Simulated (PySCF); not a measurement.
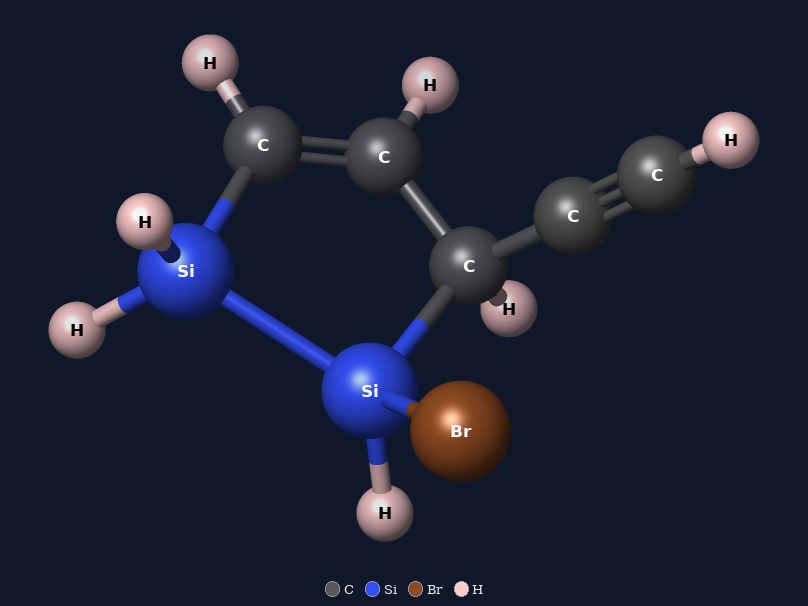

The computed structure is the end point of a GFN2-xTB optimisation. No frequency run is at hand to confirm it as a minimum. Properties computed with CAM-B3LYP/def2-SVPD, gas phase (PySCF 2.14.0). Excitations: vertical, linear response.

Give the lowest vertical singlet excitation at this level.

5.61 eV.

Estimate the LUMO energy (Kohn–Sham orbital).

0.11 eV.

Give the mean static polarisability at this level.

126.7 bohr³.

Give the brightest of the 8 lowest singlets at this level.

6.68 eV.

The geometry is semi-empirical. Around Br, Si such bond lengths and angles can be off by a tenth of an ångström or more and by several degrees, and values that hang on the shape move with them.

Cost: the TDDFT CAM-B3LYP/def2-SVPD run behind this (15 atoms in its input) took 3.4 min on one thread of Intel Xeon at 2.5 GHz, with a peak memory of 1.2 GiB. The host was shared with other jobs.
